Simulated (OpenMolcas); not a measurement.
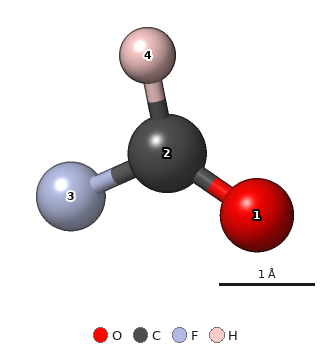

Fig. 1: The structure (ball-and-stick view, seen at a tilt; atoms are numbered from 1 in the order of the input). Bond lengths as drawn: C–F 1.34 Å, C–H 1.10 Å and C–O 1.17 Å.

## Run report: CHFO (charge +1), single-point calculation (part 1 of 2)

System: CHFO (formyl fluoride), charge +1, multiplicity 2.
Method: HF/STO-3G, UHF (OpenMolcas 26.06).

The geometry is that of the parent species in another charge or spin state. The geometry comes from this level: PBE0-D4/def2-TZVP.

**What the program printed**
```
--- Start Module: gateway ---

                                              &GATEWAY

                       available to each process: 1.9 GB of memory, 1 thread

 Basis Set     1 Label: O.STO-3G
 Basis set is read from library:.
 basistype.tbl is not found

 Basis Set     2 Label: C.STO-3G
 Basis set is read from library:.
 basistype.tbl is not found

 Basis Set     3 Label: F.STO-3G
 Basis set is read from library:.
 basistype.tbl is not found

 Basis Set     4 Label: H.STO-3G
 Basis set is read from library:.
 basistype.tbl is not found

++    Symmetry information:
      ---------------------

                    Character Table for C1

                             E
                    a        1  x, y, xy, Rz, z, xz, Ry, yz, Rx, I
--

++    Basis set information:
      ----------------------

      Basis set label: O.STO-3G.........

      Electronic valence basis set:
      ------------------
      Associated Effective Charge   8.000000 au
      Associated Actual Charge      8.000000 au
      Nuclear Model: Point charge

      Shell  nPrim  nBasis  Cartesian Spherical Contaminant
         s       6       2        X
         p       3       1        X

      Basis set label: C.STO-3G.........

      Electronic valence basis set:
      ------------------
      Associated Effective Charge   6.000000 au
      Associated Actual Charge      6.000000 au
      Nuclear Model: Point charge

      Shell  nPrim  nBasis  Cartesian Spherical Contaminant
         s       6       2        X
         p       3       1        X

      Basis set label: F.STO-3G.........

      Electronic valence basis set:
      ------------------
      Associated Effective Charge   9.000000 au
      Associated Actual Charge      9.000000 au
      Nuclear Model: Point charge

      Shell  nPrim  nBasis  Cartesian Spherical Contaminant
         s       6       2        X
         p       3       1        X

      Basis set label: H.STO-3G.........

      Electronic valence basis set:
      ------------------
      Associated Effective Charge   1.000000 au
      Associated Actual Charge      1.000000 au
      Nuclear Model: Point charge

      Shell  nPrim  nBasis  Cartesian Spherical Contaminant
         s       3       1        X
--

++    Molecular structure info:
      -------------------------

                    ************************************************
                    **** Cartesian Coordinates / bohr, angstrom ****
                    ************************************************

     Center  Label                x              y              z                     x              y              z
        1      O1              -1.680609       0.380175       1.564202             -0.889340       0.201180       0.827740
        2      C2              -0.087683       0.127594       0.040856             -0.046400       0.067520       0.021620
        3      F3               1.105868      -2.063222      -0.343590              0.585200      -1.091810      -0.181820
        4      H4               0.662425       1.555471      -1.261487              0.350540       0.823120      -0.667550

                    ***************************************
                    *    InterNuclear Distances / bohr    *
                    ***************************************

               1 O1            2 C2            3 F3            4 H4
    1 O1       0.000000
    2 C2       2.218511        0.000000
    3 F3       4.168250        2.524290        0.000000
    4 H4       3.854302        2.073063        3.759537        0.000000

                    *******************************************
                    *    InterNuclear Distances / angstrom    *
                    *******************************************

               1 O1            2 C2            3 F3            4 H4
    1 O1       0.000000
    2 C2       1.173986        0.000000
    3 F3       2.205743        1.335797        0.000000
    4 H4       2.039609        1.097018        1.989461        0.000000

                    **************************************
                    *    Valence Bond Angles / degree    *
                    **************************************
                          Atom centers                 Phi
                      1 O1       2 C2       3 F3       122.88
                      1 O1       2 C2       4 H4       127.79
                      3 F3       2 C2       4 H4       109.33
--

            Nuclear Potential Energy             67.66550377 au

--- Stop Module: gateway /rc=_RC_ALL_IS_WELL_ ---

--- Start Module: seward ---

                                              &SEWARD

                       available to each process: 1.9 GB of memory, 1 thread

               SEWARD will generate:
                  Multipole Moment integrals up to order  2
                  Kinetic Energy integrals
                  Nuclear Attraction integrals (point charge)
                  One-Electron Hamiltonian integrals
                  Velocity integrals
                  Orbital angular momentum around ( -0.1303  -0.6254   0.3690 )
                  Velocity quadrupole around ( -0.1303  -0.6254   0.3690 )
                  Two-Electron Repulsion integrals

                   Integrals are discarded if absolute value <: 1.00E-14
                   Integral cutoff threshold is set to       <: 1.00E-16

            Nuclear Potential Energy             67.66550377 au

      Basis set specifications :
      Symmetry species         a
      Basis functions           16

--- Stop Module: seward /rc=_RC_ALL_IS_WELL_ ---

--- Start Module: scf ---

                                                &SCF

                       available to each process: 1.9 GB of memory, 1 thread

++    Input section:
      --------------

      Header of the integral files:

      Cartesian coordinates in angstrom:
      -----------------------------------------------------
      No.  Label        X            Y            Z
      -----------------------------------------------------
       1   O1        -0.88934000   0.20118000   0.82774000
       2   C2        -0.04640000   0.06752000   0.02162000
       3   F3         0.58520000  -1.09181000  -0.18182000
       4   H4         0.35054000   0.82312000  -0.66755000
      -----------------------------------------------------
      Nuclear repulsion energy =   67.66550377
--

++    Orbital specifications:
      -----------------------

      Symmetry species               1
                                     a
      Frozen orbitals                0
      Start temperature = 0.500
      End temperature   = 0.010
      Temperature Factor= 0.460
      Deleted orbitals               0
      Total number of orbitals      16
      Number of basis functions     16
--

      Molecular charge                           1.000

++    Optimization specifications:
      ----------------------------

      SCF Algorithm: Conventional USCF
      D(i)-D(i-1) density differences are used
      Number of density matrices in core                 5
      Maximum number of NDDO SCF iterations            400
      Maximum number of HF SCF iterations              400
      Threshold for SCF energy change             1.00E-10
      Threshold for density matrix                1.00E-07
      Threshold for Fock matrix                   1.00E-07
      Threshold for linear dependence             1.00E-09
      Threshold at which DIIS is turned on        1.50E-01
      Maximum depth in the DIIS procedure                5
      Maximum depth in the BFGS Hessian update          30
      Threshold at which QNR/C2DIIS is turned on  7.50E-02
      Threshold for Norm(delta) (QNR/C2DIIS)      1.00E-05
      All orbitals punched on: UHFORB
--

      Input vectors read from INPORB
      Orbital file label: *Guess orbitals

++ Convergence information
                               UHF SCF        iterations: Energy and convergence statistics

Iter     Tot. SCF        One-elec.       Two-elec.     Energy      Max Dij or  Max Fij      DNorm      TNorm      AccCon     Time
         Energy          Energy          Energy        Change      Delta Norm                                                in Sec.
   1  -204.865263138  -411.546415368   139.015648466   0.00E+00    7.45E-02*   2.00E-01*    8.27E+00   4.95E+01   None         0.
   2  -208.011494191  -417.048215445   141.371217489  -3.15E+00*   4.26E-01*   2.62E-01*    5.54E+00   4.97E+01   EDIIS        0.
   3  -208.506964587  -413.367359531   137.194891180  -4.95E-01*   2.91E-01*   3.77E-01*    2.49E+00   4.91E+01   EDIIS        0.
   4  -209.078319720  -415.935982575   139.192159090  -5.71E-01*   3.59E-01*   2.78E-01*    2.12E+00   4.94E+01   EDIIS        0.
   5  -209.357366726  -415.319106062   138.296235570  -2.79E-01*   3.20E-01*   1.49E-01*    1.74E+00   4.93E+01   EDIIS        0.
   6  -209.467231440  -415.594068802   138.461333597  -1.10E-01*   2.26E-01*   1.58E-01*    1.09E+00   4.93E+01   EDIIS        0.
   7  -209.505407092  -415.465776251   138.294865394  -3.82E-02*   1.25E-01*   1.07E-01*    8.48E-01   4.93E+01   EDIIS        0.
   8  -209.514995757  -415.487342880   138.306843358  -9.59E-03*   5.96E-02*   5.57E-02*    4.01E-01   4.93E+01   EDIIS        0.

       Fermi aufbau procedure completed!
      nOcc(alpha)=   12
      nOcc(beta) =   11

   9  -209.517309449  -415.475841015   138.293027801  -2.31E-03*   2.67E-02*   1.80E-02*    1.78E-01   4.93E+01   c2DIIS       0.
  10  -209.517890547  -415.473221954   138.289827642  -5.81E-04*   2.57E-02*   6.29E-03*    5.77E-02   4.93E+01   QNRc2DIIS    0.
  11  -209.518115097  -415.470759720   138.287140857  -2.25E-04*   7.44E-02*   3.63E-03*    3.80E-02   4.93E+01   QNRc2DIIS    0.
  12  -209.518398106  -415.461223108   138.277321237  -2.83E-04*   1.07E-02*   2.14E-03*    1.10E-01   4.93E+01   QNRc2DIIS    0.
  13  -209.518427413  -415.460747575   138.276816397  -2.93E-05*   1.91E-02*   1.36E-03*    1.66E-02   4.93E+01   QNRc2DIIS    0.
  14  -209.518451473  -415.459195755   138.275240517  -2.41E-05*   2.26E-03*   3.55E-04*    2.84E-02   4.93E+01   QNRc2DIIS    0.
  15  -209.518452568  -415.459058026   138.275101692  -1.10E-06*   4.35E-03*   2.66E-04*    3.54E-03   4.93E+01   QNRc2DIIS    0.
  16  -209.518453881  -415.458850242   138.274892596  -1.31E-06*   5.39E-04*   9.37E-05*    7.25E-03   4.93E+01   QNRc2DIIS    0.
  17  -209.518453939  -415.458958778   138.275001074  -5.82E-08*   8.68E-04*   5.47E-05*    8.37E-04   4.93E+01   QNRc2DIIS    0.
  18  -209.518453997  -415.459012725   138.275054963  -5.75E-08*   1.87E-04*   2.53E-05*    1.34E-03   4.93E+01   QNRc2DIIS    0.
  19  -209.518454003  -415.459043637   138.275085869  -5.76E-09*   2.25E-04*   1.41E-05*    2.90E-04   4.93E+01   QNRc2DIIS    0.
  20  -209.518454006  -415.459034792   138.275077021  -3.67E-09*   3.30E-05*   3.95E-06*    3.55E-04   4.93E+01   QNRc2DIIS    0.
  21  -209.518454007  -415.459034339   138.275076567  -1.78E-10*   2.34E-05*   2.12E-06*    5.75E-05   4.93E+01   QNRc2DIIS    0.
  22  -209.518454007  -415.459034543   138.275076771  -5.92E-11    2.34E-06    5.95E-07*    3.96E-05   4.93E+01   QNRc2DIIS    0.
  23  -209.518454007  -415.459034455   138.275076683  -2.61E-12    5.22E-06    4.25E-07*    4.23E-06   4.93E+01   QNRc2DIIS    0.
  24  -209.518454007  -415.459034184   138.275076412  -2.67E-12    5.37E-07    1.10E-07*    9.58E-06   4.93E+01   QNRc2DIIS    0.
  25  -209.518454007  -415.459034199   138.275076427   5.68E-14*   7.39E-07    6.67E-08     9.58E-07   4.93E+01   QNRc2DIIS    0.
  26  -209.518454007  -415.459034208   138.275076436  -1.14E-13    2.41E-08    5.65E-09     1.30E-06   4.93E+01   QNRc2DIIS    0.

       Convergence after  26 Iterations
--
```

Run time: the OpenMolcas run behind this (4 atoms in its input) needed 2 s (wall time) on one thread of Arm Neoverse V1. Launch command: `pymolcas mol.inp > mol.log`. The host was shared with other jobs, which can slow a run.
